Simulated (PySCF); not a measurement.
Excited-state calculation, with input and output: C₄H₁₁BOSi

The run: excited-state calculation of C₄H₁₁BOSi, SMILES C=CO[SiH2]B(C)C. Method and program: TDDFT CAM-B3LYP/def2-SVPD, vertical, IEF-PCM chloroform (non-equilibrium linear response), core orbitals frozen in the response (PySCF 2.14.0).

The geometry comes from this level: PBE0-D3(BJ)/def2-SVP. It belongs to a series of runs on one base structure; here: solvent chloroform.

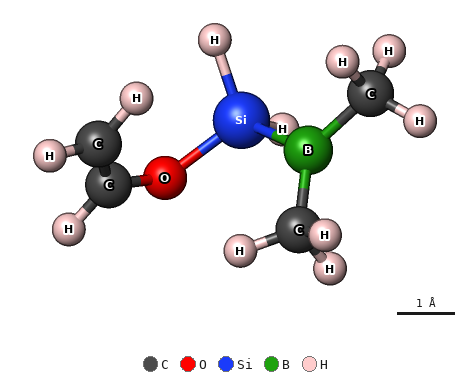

**Figure 1.** The input geometry (ball-and-stick view, seen at a tilt). Bond lengths as drawn: B–C 1.56 to 1.57 Å, B–Si 2.03 Å, C–C 1.34 Å, C–H 1.09 to 1.11 Å, C–O 1.34 Å, H–Si 1.50 Å and O–Si 1.70 Å.

## Input
```
{"job": {"kind": "uv", "xc": "CAM-B3LYP", "basis": "def2-SVPD", "solvent": "chloroform", "nstates": 6, "ntriplets": 0}, "charge": 0, "multiplicity": 1}
C      2.732825    -0.047987    -0.119103
C      2.445739    -1.113375     0.638461
O      1.451812    -1.227643     1.531886
Si     0.232829    -0.067032     1.791524
B     -0.974015     0.185201     0.180398
C     -0.960693    -0.868097    -0.973360
C     -1.940368     1.416879     0.152529
H      2.163817     0.884914    -0.064990
H      3.573275    -0.089228    -0.812781
H      3.047917    -2.027960     0.576967
H      0.871011     1.211425     2.251928
H     -0.534782    -0.628956     2.945267
H      0.022888    -1.321420    -1.167092
H     -1.411672    -0.521456    -1.916575
H     -1.602542    -1.693371    -0.599457
H     -1.366257     2.190211    -0.399754
H     -2.193787     1.862186     1.126457
H     -2.859245     1.247192    -0.431599
```

The first line tells a small driver script what to run in PySCF; the rest is the geometry in Å.

Run on 1 CPU thread, shared host.

Launch command:
```bash
OMP_NUM_THREADS=1 python <driver script> task.json out
```

## What the program printed
```
coarse grid: 14960 points
cycle   1  E = -548.0310421810  dE =  5.733e-01  |g| = 6.550e-01  |ddm| = 5.981e+00
cycle   2  E = -548.0089174246  dE =  2.212e-02  |g| = 7.831e-01  |ddm| = 1.970e+00
cycle   3  E = -548.1215615337  dE = -1.126e-01  |g| = 1.012e-01  |ddm| = 1.008e+00
cycle   4  E = -548.1234276980  dE = -1.866e-03  |g| = 3.891e-02  |ddm| = 1.815e-01
cycle   5  E = -548.1238062217  dE = -3.785e-04  |g| = 8.602e-03  |ddm| = 6.790e-02
cycle   6  E = -548.1238235324  dE = -1.731e-05  |g| = 2.387e-03  |ddm| = 1.619e-02
cycle   7  E = -548.1238250687  dE = -1.536e-06  |g| = 3.549e-04  |ddm| = 5.244e-03
final grid: 138272 points
cycle   8  E = -548.2158197673  dE = -3.367e-05  |g| = 3.623e-03  |ddm| = 8.342e-02
cycle   9  E = -548.2158208609  dE = -1.094e-06  |g| = 3.080e-03  |ddm| = 1.347e-02
cycle  10  E = -548.2158231928  dE = -2.332e-06  |g| = 2.844e-04  |ddm| = 4.469e-03
cycle  11  E = -548.2158232016  dE = -8.793e-09  |g| = 2.395e-04  |ddm| = 7.382e-04
cycle  12  E = -548.2158232129  dE = -1.132e-08  |g| = 2.325e-05  |ddm| = 3.478e-04
cycle  13  E = -548.2158232131  dE = -1.885e-10  |g| = 7.147e-06  |ddm| = 7.921e-05
```

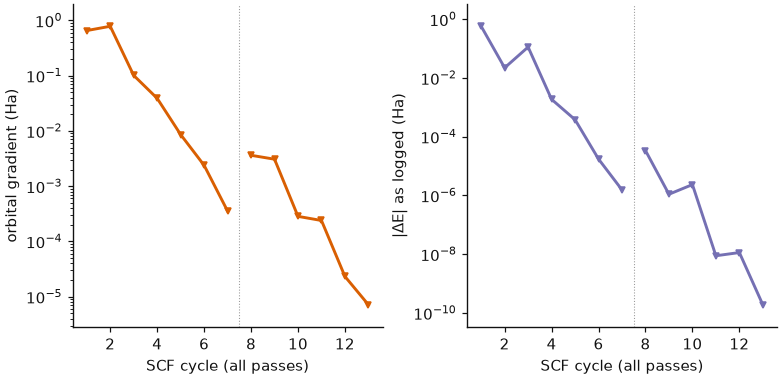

**Figure 2.** Convergence of the self-consistent field: orbital gradient and size of the energy change against the SCF cycle. The dotted line marks the change from a coarse to the final integration grid. The first 7 cycles use a coarse grid, the final grid takes over at cycle 8, and the field converges after 13 cycles in all.

```
converged SCF energy = -548.2158232131

Static polarisability (au): isotropic 116.044, principal 109.787 118.235 120.112

Singlet excitations
state   eV       nm        f      main configurations
  1   4.6239    268.1   0.00612   H->L 0.51, H-1->L 0.47
  2   5.5548    223.2   0.00932   H-1->L 0.50, H->L 0.47
  3   6.1303    202.2   0.00315   H-3->L 0.61, H-2->L 0.35
  4   6.3721    194.6   0.02595   H->L+2 0.86
  5   6.6172    187.4   0.19860   H->L+1 0.45, H->L+3 0.43
  6   6.7814    182.8   0.10275   H->L+3 0.43, H->L+1 0.27, H-1->L+2 0.11
```

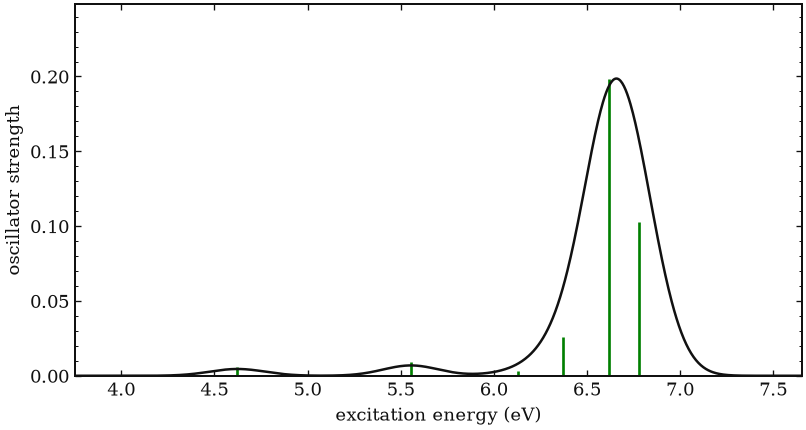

**Figure 3.** Computed excitations as sticks (degenerate states added up, dark ones marked on the axis), with a Gaussian envelope of 0.35 eV full width at half maximum, scaled to the tallest. Of the 6 states the lowest lies at 4.62 eV (f = 0.006); the strongest line is at 6.62 eV, or 187 nm (f = 0.199).

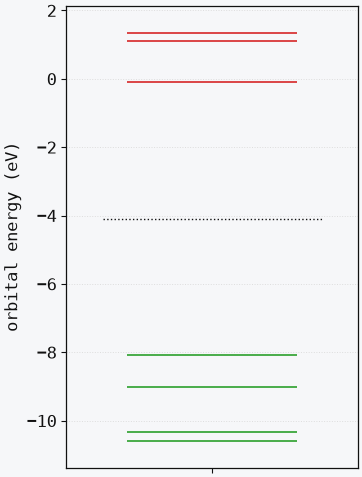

**Figure 4.** Orbital energies near the frontier; the dotted line parts filled from empty levels, and levels within 0.02 eV of each other stand side by side. Highest filled −8.08 eV, lowest empty −0.10 eV, 7.98 eV apart.

## Key numbers

| quantity | value |
| --- | --- |
| outcome | converged |
| total energy | −548.215823 hartree |
| HOMO | −8.08 eV |
| LUMO | −0.10 eV |
| dipole moment | 2.08 D |
| mean polarisability | 116.04 a.u. |
| lowest excitation | 4.62 eV |
| wall time | 40 s |
| peak memory | 1.2 GiB |

Hardware used: one thread of Arm Neoverse V2. The machine was shared with other jobs.
